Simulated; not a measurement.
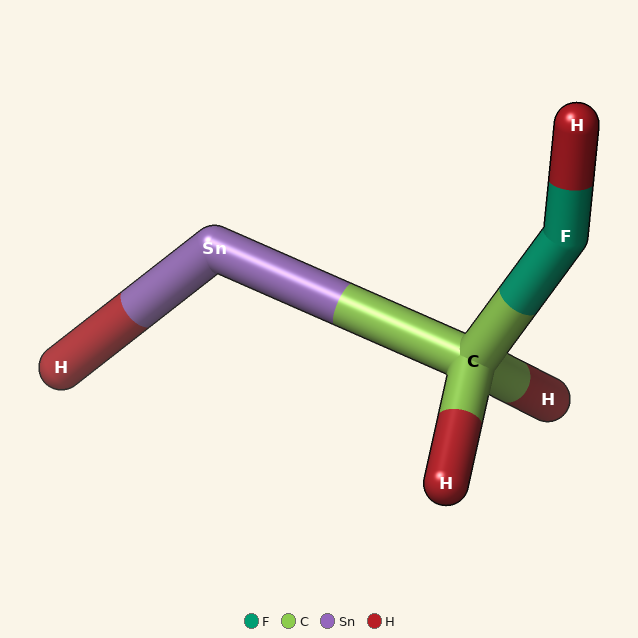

Starting geometry of the run.

The calculation was set up as follows.

```yaml
crystal:
  periodic: [false, false, false]
  atoms:
    - {symbol: F, position_ang: [-1.818405, 0.174614, -0.566892]}
    - {symbol: C, position_ang: [-0.708709, -0.583715, -0.434031]}
    - {symbol: Sn, position_ang: [0.845647, 0.599720, 0.486295]}
    - {symbol: H, position_ang: [-0.342619, -0.921798, -1.409795]}
    - {symbol: H, position_ang: [-0.897899, -1.450819, 0.208451]}
    - {symbol: H, position_ang: [-2.274948, 0.958296, -0.492651]}
    - {symbol: H, position_ang: [2.387254, -0.027696, 0.809386]}
basis:
  gaussian: {orbitals: def2-SVP}
total_charge: 1
hamiltonian: {xc: pbe, dispersion: d4}
relax: {f_tol: 0.03, max_steps: 250}
```

It was started with:

```sh
dft run in.yaml --threads 2 --pin off --events-out ev --progress --plain --max-ram 4352MiB
```

Result (its end):

```
mean field -9636.18024389 eV, -354.1230923252 hartree, gradient 1.6e-5 eV, S^2 0.000000; 1 other end points of the search recorded, 0 dependent functions left out
the calculation of the forces begins
reference -9636.18027782 eV, -354.1230935723 hartree; 20, 20 occupied and 54, 54 virtual orbitals, 829 factors
Total energy: -9636.27303893 eV, -354.1265024804 hartree
Atom 0 at    -2.146144     0.696460    -0.501280 Å, force    -0.022078     0.013721    -0.002213 eV/Å
Atom 1 at     0.498146    -0.828249    -0.098977 Å, force     0.017675    -0.016382     0.001755 eV/Å
Atom 2 at     0.041150     1.239355     0.326081 Å, force    -0.001983     0.010196     0.001031 eV/Å
Atom 3 at     0.369962    -1.031828    -1.185425 Å, force     0.000315     0.000926     0.003158 eV/Å
Atom 4 at    -0.197691    -1.494017     0.458034 Å, force     0.000923    -0.001544    -0.001283 eV/Å
Atom 5 at    -2.916674     1.241559    -0.588874 Å, force     0.013339    -0.008611     0.000901 eV/Å
Atom 6 at     1.541573    -1.074678     0.191202 Å, force    -0.008192     0.001695    -0.003348 eV/Å
Dipole moment:    -0.392153     0.147161    -0.080968 e Å
```

The run behind this (7 atoms in its input) took 26 s of wall time on 2 threads of Arm Neoverse V1. The host was shared, and the program was a development build.
